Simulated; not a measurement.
# States layer by layer in 1T-SbSeI bilayer

The density of states of 1T-SbSeI bilayer, projected onto the atoms of each layer (PBE-D3(BJ), 12 × 12 k-points in the plane). Symbols along the top name the layers, the dashed line is the valence edge. The brightest or darkest 1 % of values share one colour.

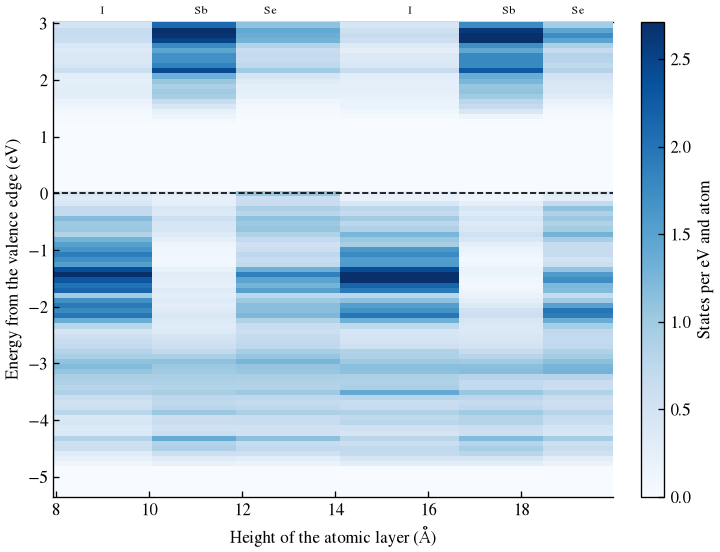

On this mesh of k-points the gap is 1.22 eV, and no layer has states in it. In the top 1 eV of the valence band the I layer at 9.0 Å has the most states per atom (0.93 per eV), in the lowest 1 eV of the conduction band the Sb layer at 17.7 Å (0.84). Only some of the empty bands were computed, so the map stops below the last of them and may lack states near its top. Spin–orbit coupling is left out. Whether such a sheet can be made isn't tested here.

Measured cost: 20 s on 4 threads of Intel Xeon 6975P-C (Granite Rapids), shared host (SCF, bands and DOS, PBE-D3(BJ), SbSeI, 6 atoms, k-mesh 12×12×1, cutoff 420 eV).
